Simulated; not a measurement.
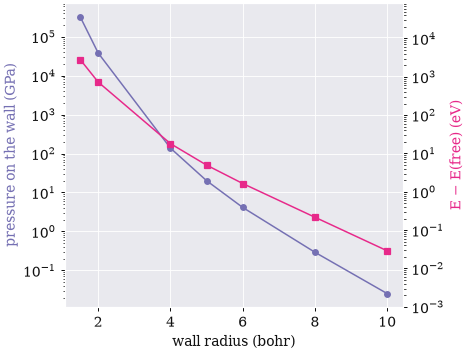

Atomic flerovium (Fl) in the configuration [Rn] 5f14 6d10 7s2 7p2 (high spin). It is put inside a hard spherical wall of varying radius. Method: scalar-relativistic Kohn-Sham, LDA (Slater exchange, VWN5 correlation), spin-polarised, spherical densities, point nucleus; computed with the in-house radial solver. The plot shows the pressure on the wall (left axis) and the energy above the free species (right axis).

**How do pressure and energy grow as the wall closes in?**

The pressure grows from 0.025 GPa at 10 bohr through 20 GPa at 5 bohr to 330000 GPa at 1.5 bohr, and the energy above the free species from 0.0289 eV through 4.97 eV to 2825 eV. The pressure is −dE/dV with V = 4πR³/3.

Run times: 9 timed runs behind this needed 0.4 to 0.49 s of wall time each (median 0.44 s), on one thread (processor not recorded).
